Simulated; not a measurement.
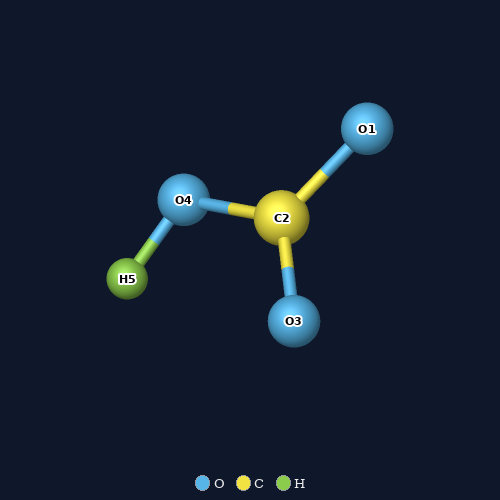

The system is CHO3, SMILES [O]C(=O)O, spin multiplicity 2; the picture shows the reference structure. Coordinates scanned: (1) umbrella angle at C2 (between each of its bonds and their common axis; 90 is planar); (2) change of the bonds C2–O1, C2–O3, C2–O4, all alike. Nothing is relaxed (all other coordinates rigid). The grid has 15 × 15 points; 120 points were computed and 105 follow by symmetry. Points are written as (first, second). Energies are in kJ/mol, from the lowest grid point. Computed with UKS PBE-D4/def2-SVP.

Its coordinates:

```xyz
5

O     0.7765   -1.1501    0.7802
C     0.0415   -0.3431    0.1493
O    -1.0978   -0.7561   -0.1925
O     0.4898    0.8840   -0.1230
H    -0.2100    1.3654   -0.6139
```

Range: umbrella angle at C2 (between each of its bonds and their common axis; 90 is planar) from 66.0 to 114.0°; change of the bonds C2–O1, C2–O3, C2–O4, all alike from −0.141 to 0.218 Å.

Q: What landscape does the calculation give?

A: The lowest grid point is at (90.0°, 0.013 Å). No other kind of well shows on this grid. The highest grid point, (66.0°, −0.141 Å), lies 770 kJ/mol above the lowest. Round the minimum the two coordinates are nearly uncoupled.

```
second ↓, first →  66.0  69.4  72.9  76.3  79.7  83.1  86.6  90.0  93.4  96.9  100.3  103.7  107.1  110.6  114.0
            0.218   448   403   366   339   318   304   295   293   295   304    318    339    366    403    448
            0.193   410   360   321   291   269   253   244   241   244   253    269    291    321    360    410
            0.167   374   320   276   244   220   203   193   190   193   203    220    244    276    320    374
            0.141   343   284   237   201   175   157   146   143   146   157    175    201    237    284    343
            0.116   318   254   203   165   137   117   105   101   105   117    137    165    203    254    318
            0.090   300   230   174   133   102    81    68    64    68    81    102    133    174    230    300
            0.064   290   214   154   108    75    52    38    33    38    52     75    108    154    214    290
            0.039   291   208   142    93    57    32    17    12    17    32     57     93    142    208    291
            0.013   303   213   141    88    49    22     5     0     5    22     49     88    141    213    303
           −0.013   330   232   154    96    53    24     6     0     6    24     53     96    154    232    330
           −0.039   374   267   182   119    72    40    21    15    21    40     72    119    182    267    374
           −0.064   434   319   226   158   107    73    52    45    52    73    107    158    226    319    434
           −0.090   520   394   294   219   164   127   104    97   104   127    164    219    294    394    520
           −0.116   632   495   386   305   246   205   180   172   180   205    246    305    386    495    632
           −0.141   770   621   503   415   350   306   279   271   279   306    350    415    503    621    770
```

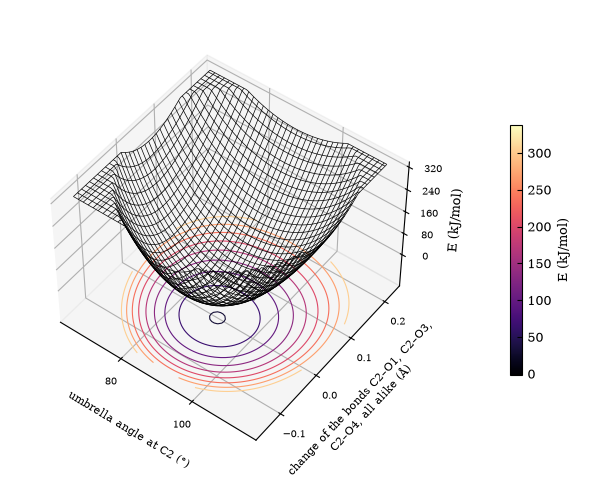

The picture shows a relief with its contours projected below, any walls above the top of the colour scale cut off. Between grid points the surface is interpolated.

The whole map (120 points run) took 6.2 min on 1 thread of Arm Neoverse V2 (shared host).
